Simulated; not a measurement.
# C2H8ClNSi (SMILES C[Si](C)(N)Cl): what the fields show

The calculation's input:

```
crystal:
  periodic: [false, false, false]
  atoms:
    - {symbol: C, position_ang: [-1.670064, 0.063941, -0.397237]}
    - {symbol: Si, position_ang: [0.164794, 0.269255, -0.204942]}
    - {symbol: C, position_ang: [1.102103, -1.323870, -0.033876]}
    - {symbol: N, position_ang: [0.472403, 1.243163, 1.167069]}
    - {symbol: Cl, position_ang: [0.837443, 1.148377, -1.979449]}
    - {symbol: H, position_ang: [-2.091540, -0.446366, 0.472248]}
    - {symbol: H, position_ang: [-1.899876, -0.519574, -1.291085]}
    - {symbol: H, position_ang: [-2.161882, 1.034379, -0.499552]}
    - {symbol: H, position_ang: [0.761443, -1.876049, 0.845394]}
    - {symbol: H, position_ang: [2.173525, -1.136108, 0.070620]}
    - {symbol: H, position_ang: [0.960285, -1.950036, -0.917093]}
    - {symbol: H, position_ang: [1.420923, 1.361637, 1.487427]}
    - {symbol: H, position_ang: [-0.048958, 2.096454, 1.295276]}
basis:
  gaussian: {orbitals: def2-TZVPP}
hamiltonian: {xc: pbe0, dispersion: d4}
output: {orbitals: {seedname: orbitals}}
```

Launched as:

```sh
dft run in.yaml --threads 4 --pin off --events-out ev --progress --plain --max-ram 10444MiB
```

Geometry: PBE0-D4/def2-TZVP.

Method: RKS PBE0-D4/def2-TZVPP.

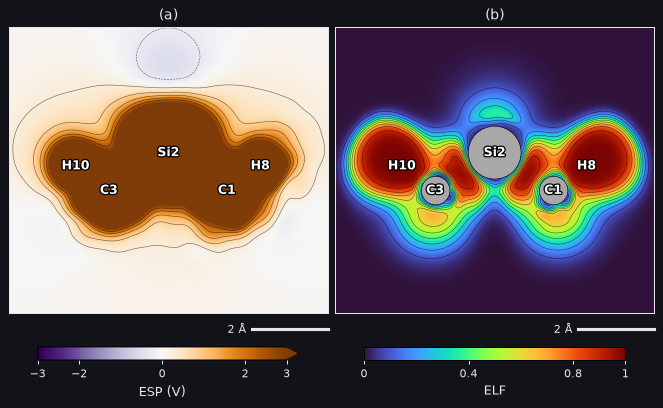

Figure 1. (a) molecular electrostatic potential; (b) electron localisation function on the plane of atoms Si2, C3 and H10. Grey discs cover the atomic cores in the ELF map.

> Read the bonding off the picture.

- The plane passes through C, Si and H nuclei.
- C–Si (1.86 Å): the ELF peaks at about 0.95 between the atoms, as expected for localised, covalent bonding.
- C–H (1.09 Å): the ELF climbs to about 1 towards the hydrogen, as it does in any bond to H (an ordinary covalent bond to hydrogen).
- In this plane, outside the dense part of the molecule, the potential is most negative (−0.5 V) near N4, which lies off the plane.

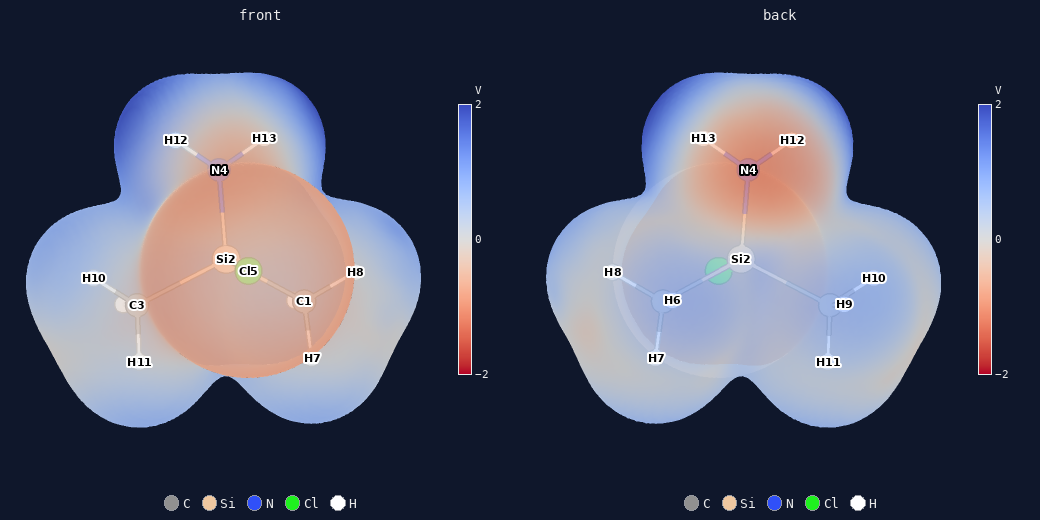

Figure 2. The electrostatic potential painted on the density surface at 0.002 e/bohr³, seen from the front and from behind; red is negative and blue positive.

> Describe the electrostatic potential map.

The most negative region (about −1.0 V, or −23 kcal/mol for a unit charge) lies over N4, the most positive (about +1.8 V, or +42 kcal/mol for a unit charge) over H12 and H13. N4 is a likely acceptor of a hydrogen bond.

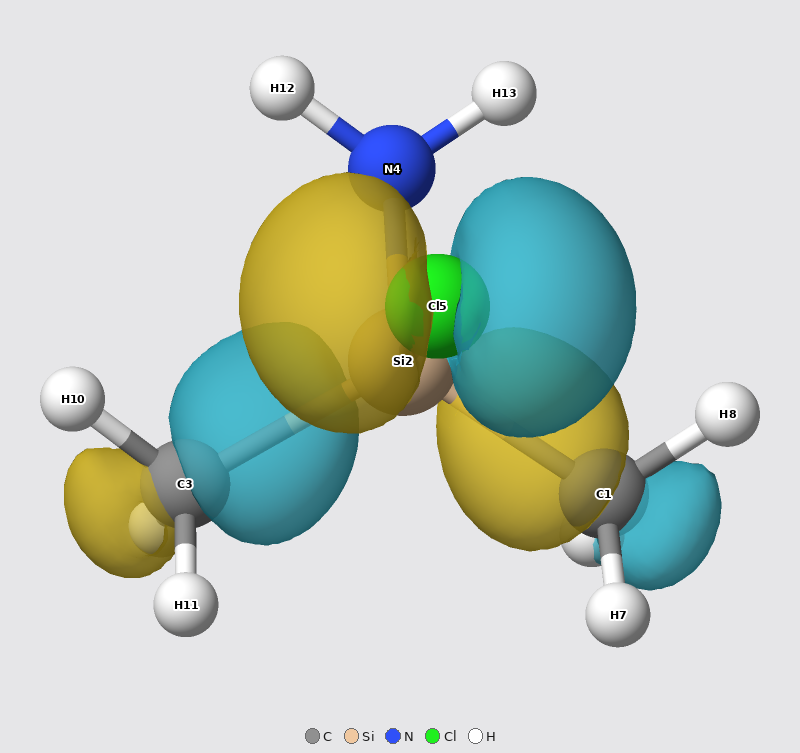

Figure 3. The HOMO−1 at ±0.15 Å⁻³ᐟ² (yellow and cyan are the two phases), seen at a tilt.

> Where does this orbital lie, and at what energy?

It lies mainly on Cl5 (about 55 %), C1 (about 15 %), C3 (about 15 %) and Si2 (about 10 %). Its energy is −8.28 eV.

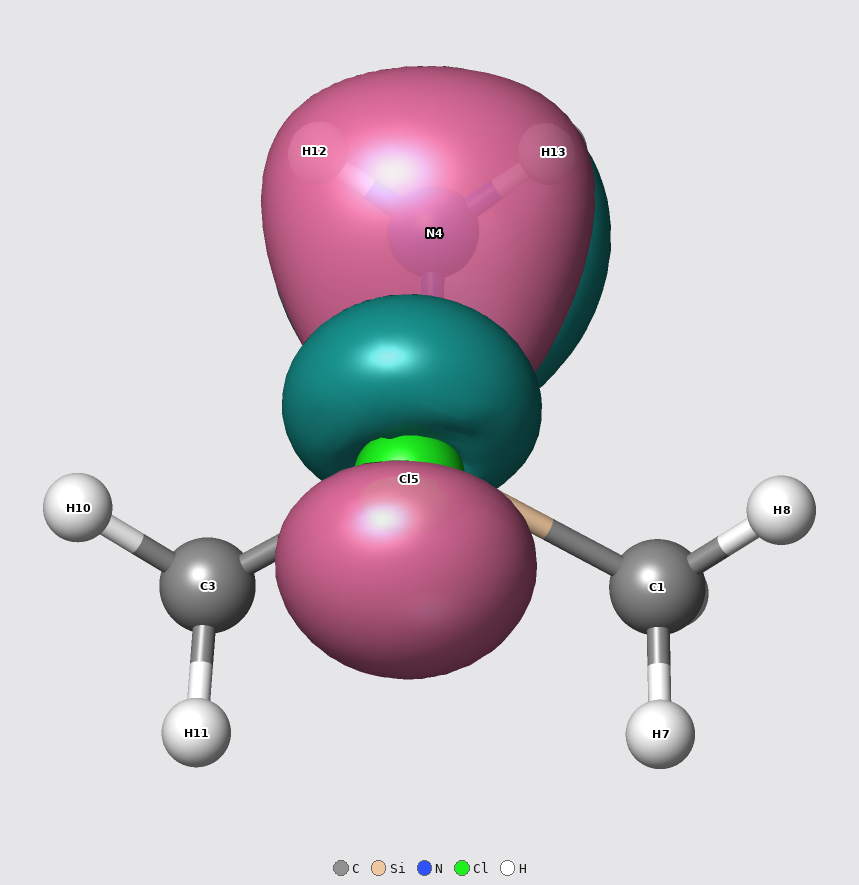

Figure 4. The HOMO at ±0.1 Å⁻³ᐟ² (teal and pink are the two phases), seen across its widest extent.

> Where does this orbital lie, and at what energy?

It lies mainly on N4 (about 60 %) and Cl5 (about 20 %). Its energy is −7.67 eV.

Timing: the PBE0-D4/def2-TZVPP single point behind this (13 atoms in its input) took 4.5 s of wall time on 4 threads of Arm Neoverse V1. The host was shared with other jobs. The program was a development build.
